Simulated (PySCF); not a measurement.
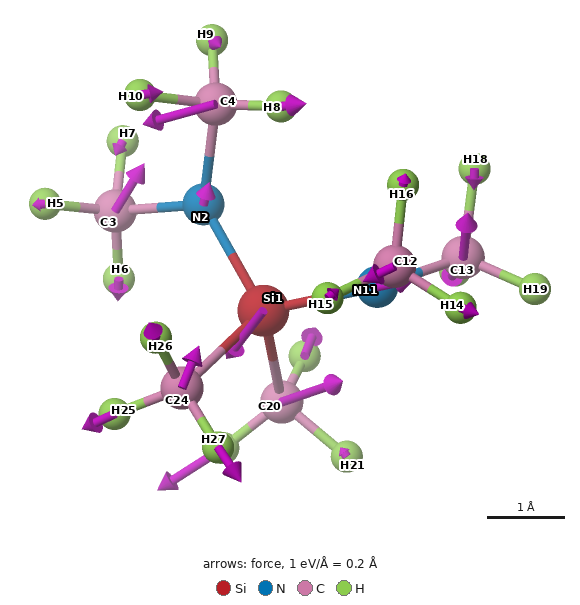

Starting geometry of C₆H₁₈N₂Si with the computed forces as purple arrows. A ball-and-stick model, seen at a tilt.

The start comes from GFN2-xTB. Its atoms were then displaced at random by about 0.03 Å.

All numbers below come from PBE0-D3(BJ)/def2-SVP geometry optimisation, gas phase (PySCF 2.14.0, density-fitted response routines). 

### What follows when this structure is relaxed?

It isn't relaxed: the largest force vector, on a C atom, is 7.01 eV/Å. The final displacements have little in common with the starting forces (cosine between the two patterns 0.06). The energy falls by 182.5 kJ/mol in 21 geometry steps. The atom that moves furthest after the best rigid fit is an H atom (1.29 Å). Largest moves by element: H 1.29 Å, C 0.61 Å, N 0.24 Å, Si 0.07 Å. Near-neighbour distances that change, for instance: C–Si 2.051 → 1.880 Å, C–H 0.988 → 1.101 Å, N–Si 1.643 → 1.744 Å, C–H 1.018 → 1.101 Å. Bond angles that change, for instance: H–C–H 116.4° → 107.3°, H–C–H 116.4° → 108.1°, N–C–H 104.8° → 112.8°. Among other motions, groups turn about N–Si by about 25°.

Cost: the PBE0-D3(BJ)/def2-SVP geometry optimisation behind this (27 atoms in its input) needed 9.9 min on one thread of Intel Xeon Platinum 8488C, with a peak memory of 1.1 GiB. The host was shared, so the time is rough.
